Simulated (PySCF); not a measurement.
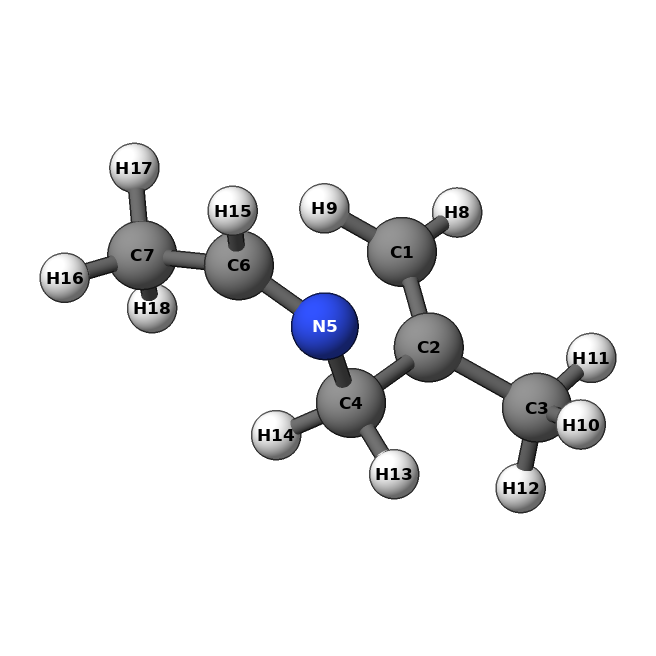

Geometry: an image of a reaction path computed with GFN2-xTB, not a minimum. Method: GIAO PBE0/pcSseg-1 NMR shielding, non-relativistic, gas phase (PySCF 2.14.0). Principal shieldings σ11 ≤ σ22 ≤ σ33, span Ω = σ33 − σ11, skew κ = 3(σiso − σ22)/Ω.

Give the shielding tensors of the N atoms.

```
atom     σ11     σ22    σ33    σiso      Ω     κ
  N5  −475.1  −155.5  275.4  −118.4  750.4  0.15
```

Shieldings and span in ppm.

Run time: the PBE0/pcSseg-1 NMR shielding run behind this (18 atoms in its input) took 19 s on one thread of Intel Xeon Platinum 8375C, with a peak memory of 0.88 GiB. The host was shared with other jobs.
